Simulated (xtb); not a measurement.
## C₅H₉Al: geometry relaxation (part 1 of 3)

System: C₅H₉Al, SMILES C=CC(=C)[CH2][AlH2].
Method: GFN2-xTB, ALPB solvent methanol (xtb 6.7.1).

The geometry was optimised with GFN2-xTB.

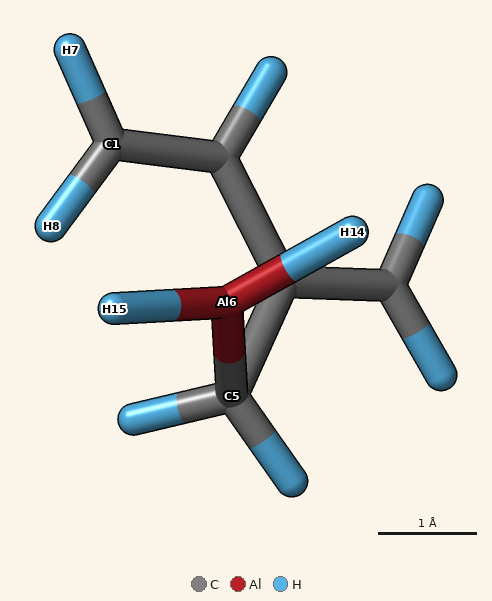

Fig. 1: The starting structure (stick view, seen at a tilt; atoms are numbered from 1 in the order of the input). Sticks mark near contacts. Bond lengths as drawn: Al–C 2.02 Å, Al–H 1.55 Å, C–C 1.34 to 1.50 Å and C–H 1.08 to 1.10 Å.

Input file (geom.xyz)
```
15

C     -0.53219300     1.66632200    -0.50294900
C      0.59523400     1.03152800    -0.15942000
C      0.76488600    -0.41401100    -0.20399400
C      1.95240500    -0.94794400     0.10707400
C     -0.47193100    -1.22024200    -0.44895800
Al    -1.59104500    -0.19377100     0.88278800
H     -0.61541000     2.73863100    -0.43487900
H     -1.33491100     1.16655800    -1.03374100
H      1.43232600     1.59775500     0.22977500
H      2.80998600    -0.33435500     0.33047900
H      2.10866400    -2.01322600     0.12011600
H     -0.23180700    -2.28460700    -0.37637100
H     -0.82669800    -1.05374900    -1.47743700
H     -1.01391400    -0.02719200     2.31419300
H     -3.04560200     0.28828200     0.65333400
```

File detailed.inp
```
$chrg 0
$spin 0
$gbsa
   gbsagrid=tight
$end
```

Machine: 1 thread of Intel Xeon @ 2.50GHz (Skylake/Cascade Lake), 189 GiB of memory available, shared host.

Command:
```bash
xtb geom.xyz -I detailed.inp -o --gfn 2 --alpb methanol -P 1 | tee xtb.out
```

The program's output
```
* xtb version 6.7.1
   ID    Z sym.   atoms
    1    6 C      1-5
    2   13 Al     6
    3    1 H      7-15

           -------------------------------------------------
          |                Calculation Setup                |
           -------------------------------------------------

          program call               : xtb geom.xyz -I detailed.inp -o --gfn 2 --alpb methanol -P 1
          coordinate file            : geom.xyz
          omp threads                :                     1

molecular fragmentation (1/2 indicates fragments):
111111121111112
# atoms in fragment 1/2:    13     2
 fragment masses (1/2) :       94.09        2.02
CMA distance (Bohr)    :   4.216
constraining FC (au)   :  0.0500

           -------------------------------------------------
          |                 G F N 2 - x T B                 |
           -------------------------------------------------

      * Hamiltonian:
        H0-scaling (s, p, d)           1.850000    2.230000    2.230000
        zeta-weighting                 0.500000
      * Dispersion:
        s8                             2.700000
        a1                             0.520000
        a2                             5.000000
        s9                             5.000000
      * Repulsion:
        kExp                           1.500000    1.000000
        rExp                           1.000000
      * Coulomb:
        alpha                          2.000000
        third order                    shell-resolved
        anisotropic                    true
        a3                             3.000000
        a5                             4.000000
        cn-shift                       1.200000
        cn-exp                         4.000000
        max-rad                        5.000000

      * Solvation model:               ALPB
        Solvent                        methanol
        Parameter file                 internal GFN2-xTB/ALPB
        Dielectric constant                3.2700E+01
        Reference state                gsolv [1 M gas/solution]
        Free energy shift                  3.9449E-03 Eh       2.4755E+00 kcal/mol
        Temperature                        2.9815E+02 K
        Density                            7.9200E-01 kg/L
        Solvent mass                       3.2040E+01 g/mol
        Interaction kernel             P16
        Born radius scaling (c1)           1.6600E+00
        Born radii integrator          GBOBC
        Born offset                        0.0000E+00 a0       0.0000E+00 AA
        H-bond correction              true
        Ion screening                  false
        Surface tension                    1.0000E-05 Eh       1.5569E+01 dyn/cm
        Grid points                               974 per atom

          ...................................................
          :                      SETUP                      :
          :.................................................:
          :  # basis functions                  39          :
          :  # atomic orbitals                  38          :
          :  # shells                           22          :
          :  # electrons                        32          :
          :  max. iterations                   250          :
          :  Hamiltonian                  GFN2-xTB          :
          :  restarted?                      false          :
          :  GBSA solvation                   true          :
          :  PC potential                    false          :
          :  electronic temp.          300.0000000     K    :
          :  accuracy                    1.0000000          :
          :  -> integral cutoff          0.2500000E+02      :
          :  -> integral neglect         0.1000000E-07      :
          :  -> SCF convergence          0.1000000E-05 Eh   :
          :  -> wf. convergence          0.1000000E-03 e    :
          :  Broyden damping             0.4000000          :
          :  net charge                          0          :
          :  unpaired electrons                  0          :
          ...................................................

 iter      E             dE          RMSdq      gap      omega  full diag
   1    -16.5077407 -0.165077E+02  0.935E+00    3.29       0.0  T
   2    -16.5672640 -0.595233E-01  0.723E+00    2.75       1.0  T
   3    -16.5652878  0.197620E-02  0.175E+00    2.77       1.0  T
   4    -16.5748157 -0.952796E-02  0.115E+00    2.67       1.0  T
   5    -16.5800031 -0.518735E-02  0.689E-01    2.66       1.0  T
   6    -16.5807414 -0.738287E-03  0.220E-01    2.70       1.0  T
   7    -16.5807570 -0.156391E-04  0.132E-01    2.70       1.0  T
   8    -16.5807920 -0.350351E-04  0.703E-02    2.70       1.0  T
   9    -16.5807967 -0.464510E-05  0.446E-02    2.70       1.0  T
  10    -16.5807997 -0.305834E-05  0.153E-02    2.70       1.7  T
  11    -16.5808000 -0.266167E-06  0.570E-03    2.70       4.5  T
  12    -16.5808001 -0.627098E-07  0.123E-03    2.70      20.9  T
  13    -16.5808001  0.470571E-09  0.776E-04    2.70      33.3  T
  14    -16.5808001 -0.196462E-08  0.305E-04    2.70      84.6  T

   *** convergence criteria satisfied after 14 iterations ***

         #    Occupation            Energy/Eh            Energy/eV
      -------------------------------------------------------------
         1        2.0000           -0.6428932             -17.4940
       ...           ...                  ...                  ...
        10        2.0000           -0.4639329             -12.6243
        11        2.0000           -0.4610193             -12.5450
        12        2.0000           -0.4418799             -12.0242
        13        2.0000           -0.4330825             -11.7848
        14        2.0000           -0.4150808             -11.2949
        15        2.0000           -0.4062023             -11.0533
        16        2.0000           -0.3725036             -10.1363 (HOMO)
        17                         -0.2732940              -7.4367 (LUMO)
        18                         -0.1984853              -5.4011
        19                         -0.1676046              -4.5608
        20                         -0.1560315              -4.2458
        21                         -0.1374455              -3.7401
       ...                                ...                  ...
        38                          1.0747690              29.2460
      -------------------------------------------------------------
                  HL-Gap            0.0992096 Eh            2.6996 eV
             Fermi-level           -0.3228988 Eh           -8.7865 eV

 SCC (total)                   0 d,  0 h,  0 min,  0.019 sec
 SCC setup                      ...        0 min,  0.002 sec (  8.435%)
 Dispersion                     ...        0 min,  0.000 sec (  0.775%)
 classical contributions        ...        0 min,  0.000 sec (  0.190%)
 integral evaluation            ...        0 min,  0.003 sec ( 15.218%)
 iterations                     ...        0 min,  0.008 sec ( 41.447%)
 molecular gradient             ...        0 min,  0.006 sec ( 32.741%)
 printout                       ...        0 min,  0.000 sec (  1.031%)

         :::::::::::::::::::::::::::::::::::::::::::::::::::::
         ::                     SUMMARY                     ::
         :::::::::::::::::::::::::::::::::::::::::::::::::::::
         :: total energy             -16.305113191900 Eh    ::
         :: total w/o Gsasa/hb       -16.294779945040 Eh    ::
         :: gradient norm              0.011246680352 Eh/a0 ::
         :: HOMO-LUMO gap              2.699629704642 eV    ::
         ::.................................................::
         :: SCC energy               -16.580775078104 Eh    ::
         :: -> isotropic ES            0.033074858244 Eh    ::
         :: -> anisotropic ES          0.005827987970 Eh    ::
         :: -> anisotropic XC          0.007016571873 Eh    ::
         :: -> dispersion             -0.010973966127 Eh    ::
         :: -> Gsolv                  -0.013352224102 Eh    ::
         ::    -> Gelec               -0.003018977241 Eh    ::
         ::    -> Gsasa               -0.011790372440 Eh    ::
         ::    -> Ghb                 -0.002487794237 Eh    ::
         ::    -> Gshift               0.003944919816 Eh    ::
         :: repulsion energy           0.275661886204 Eh    ::
         :: add. restraining           0.000000000000 Eh    ::
         :: total charge               0.000000000000 e     ::
         :::::::::::::::::::::::::::::::::::::::::::::::::::::

      -----------------------------------------------------------
     |                   =====================                   |
     |                        A N C O P T                        |
     |                   =====================                   |
     |               Approximate Normal Coordinate               |
     |                Rational Function Optimizer                |
      -----------------------------------------------------------
      -----------------------------------------------------------
     |                   =====================                   |
     |                        A N C O P T                        |
     |                   =====================                   |
     |               Approximate Normal Coordinate               |
     |                Rational Function Optimizer                |
      -----------------------------------------------------------

          ...................................................
          :                      SETUP                      :
          :.................................................:
          :   optimization level            normal          :
          :   max. optcycles                   200          :
          :   ANC micro-cycles                  20          :
          :   degrees of freedom                39          :
          :.................................................:
          :   RF solver                   davidson          :
          :   write xtbopt.log                true          :
          :   linear?                        false          :
          :   energy convergence         0.5000000E-05 Eh   :
          :   grad. convergence          0.1000000E-02 Eh/α :
          :   maxmium RF displ.          1.0000000          :
          :   Hlow (freq-cutoff)         0.1000000E-01      :
          :   Hmax (freq-cutoff)         5.0000000          :
          :   S6 in model hess.         20.0000000          :
          ...................................................

generating ANC from exact Hessian ...
Using Lindh-Hessian (1995)
 Shifting diagonal of input Hessian by    8.6598803240357340E-003
 Lowest  eigenvalues of input Hessian
    0.000000    0.000000    0.000000    0.000000    0.000000    0.000000
    0.010000    0.010621    0.010780    0.013261    0.016692    0.018193
    0.019751    0.020962    0.024170    0.029687    0.032729    0.038697
 Highest eigenvalues
    1.061836    1.183358    1.359316    1.641272    1.791736    2.006645

........................................................................
.............................. CYCLE    1 ..............................
........................................................................

 iter      E             dE          RMSdq      gap      omega  full diag
   1    -16.5808001 -0.165808E+02  0.110E-04    2.70       0.0  T
   2    -16.5808001 -0.505196E-11  0.509E-05    2.70     507.3  T
   3    -16.5808001  0.344613E-12  0.540E-05    2.70     477.9  T
     SCC iter.                  ...        0 min,  0.002 sec
     gradient                   ...        0 min,  0.004 sec
 * total energy  :   -16.3051132 Eh     change       -0.2465939E-09 Eh
   gradient norm :     0.0112464 Eh/α   predicted     0.0000000E+00 (-100.00%)
   displ. norm   :     0.1820717 α      lambda       -0.1015668E-02
   maximum displ.:     0.1089100 α      in ANC's #6, #3, #7, ...

........................................................................
.............................. CYCLE    2 ..............................
........................................................................

 iter      E             dE          RMSdq      gap      omega  full diag
   1    -16.5796878 -0.165797E+02  0.827E-01    2.66       0.0  T
   2    -16.5800256 -0.337762E-03  0.677E-01    2.63       1.0  T
   3    -16.5800447 -0.191093E-04  0.397E-01    2.62       1.0  T
   4    -16.5799013  0.143410E-03  0.191E-01    2.61       1.0  T
   5    -16.5800733 -0.172015E-03  0.578E-02    2.62       1.0  T
   6    -16.5800757 -0.234842E-05  0.321E-02    2.62       1.0  T
   7    -16.5800750  0.619411E-06  0.188E-02    2.62       1.4  T
   8    -16.5800759 -0.855593E-06  0.425E-03    2.62       6.1  T
   9    -16.5800759 -0.124601E-07  0.134E-03    2.62      19.2  T
  10    -16.5800759 -0.651544E-08  0.845E-04    2.62      30.6  T
  11    -16.5800759 -0.120974E-08  0.250E-04    2.62     103.4  T
     SCC iter.                  ...        0 min,  0.006 sec
     gradient                   ...        0 min,  0.007 sec
 * total energy  :   -16.3054917 Eh     change       -0.3785007E-03 Eh
   gradient norm :     0.0046022 Eh/α   predicted    -0.5246662E-03 (  38.62%)
   displ. norm   :     0.0783293 α      lambda       -0.1962117E-03
   maximum displ.:     0.0614488 α      in ANC's #3, #1, #11, ...

........................................................................
.............................. CYCLE    3 ..............................
........................................................................
```

Cost: the xtb run behind this (15 atoms in its input) took 0.25 s on one thread of Intel Xeon at 2.5 GHz (Skylake/Cascade Lake). The machine was shared, so the time is rough.
